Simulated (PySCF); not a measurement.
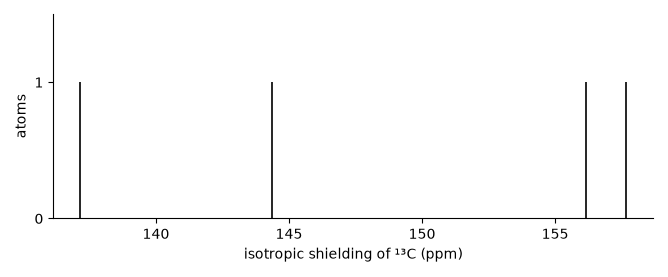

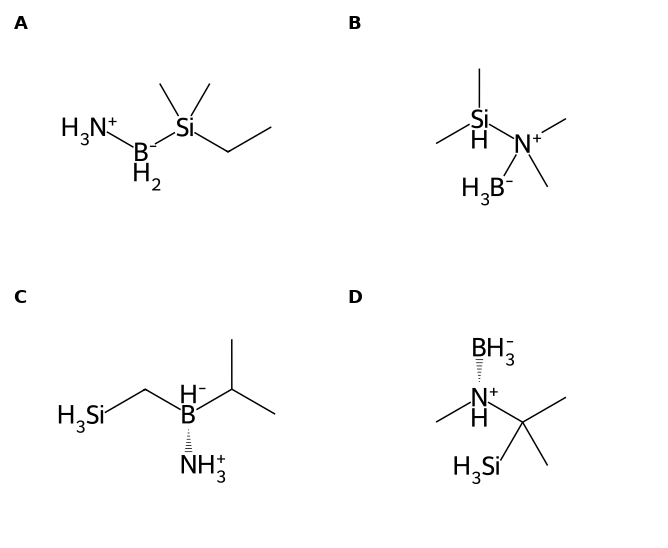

The sticks are computed shieldings of one of the molecules, for one fixed geometry (GFN2-xTB) with near-equal lines merged to their mean. Low shielding means a high chemical shift. Method: GIAO PBE0/pcSseg-1 NMR shielding, non-relativistic, gas phase (PySCF 2.14.0).

Which molecule gives this pattern?

Answer. D, `[BH3-][N@@H+](C)C(C)(C)[SiH3]`. Its 4 C atoms give lines at 137.2, 144.4, 156.2, 157.7 ppm.

The geometry is semi-empirical. Around B, Si such bond lengths and angles can be off by a tenth of an ångström or more and by several degrees, and values that hang on the shape move with them.

Run times: 4 timed runs behind this (PBE0/pcSseg-1 NMR shielding; inputs of 23 atoms) took 74 to 89 s of wall time each, on one thread of Arm Neoverse N1. The hosts were shared with other jobs.
